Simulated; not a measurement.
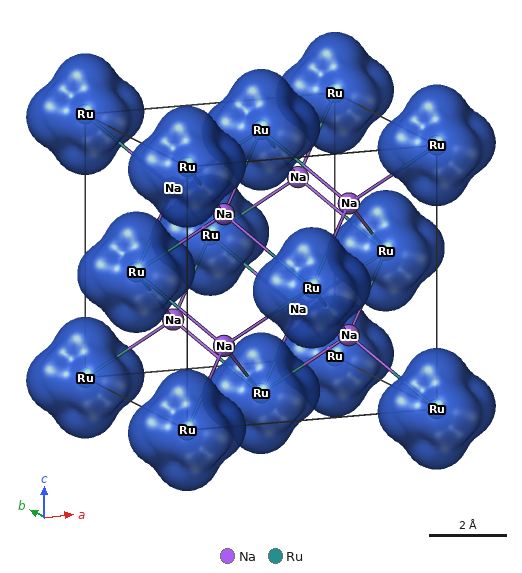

Figure 1: Na$_{2}$Ru. Isosurface of the magnetisation density (up minus down) at +0.03 e/Å³ (blue), seen slightly off an axis. Sticks mark near contacts.

Space group Fm-3m; a structure generated by program, which may or may not match a known phase; spin-polarised.

The calculation used DFT PBE, scalar-relativistic, plane waves, PAW.

The density is the valence pseudo-density of a PAW calculation; it isn't the true density close to the nuclei.

```xyz
12
Lattice="7.0908 0.0000 0.0000 0.0000 7.0908 0.0000 0.0000 0.0000 7.0908" Properties=species:S:1:pos:R:3 pbc="T T T"
Na    5.3181    1.7727    1.7727
Na    1.7727    5.3181    1.7727
Na    1.7727    1.7727    5.3181
Na    5.3181    5.3181    5.3181
Na    1.7727    1.7727    1.7727
Na    5.3181    5.3181    1.7727
Na    5.3181    1.7727    5.3181
Na    1.7727    5.3181    5.3181
Ru    0.0000    0.0000    0.0000
Ru    3.5454    3.5454    0.0000
Ru    3.5454    0.0000    3.5454
Ru    0.0000    3.5454    3.5454
```

**Which atoms carry the moments, and with what signs?**

The largest spin moments sit on Ru: +2.0 μB (×4) in one cell of 12 atoms: parallel main moments, as they must be, since the calculation's own cell holds one magnetic site. The cell of the calculation (3 atoms) carries 2.1 μB of net spin moment.

Time and hardware: the PBE cell relaxation behind this (3 atoms in its input) took 19 s of wall time on one thread of Intel Xeon 6975P-C (Granite Rapids), with a peak memory of 0.56 GiB. Launch command: `dft run input.yaml --threads 1 --pin off --max-ram 2560MiB --backend cpu --events-out ev --progress --plain --runs-dir out`. The host was shared, and the program was a development build.
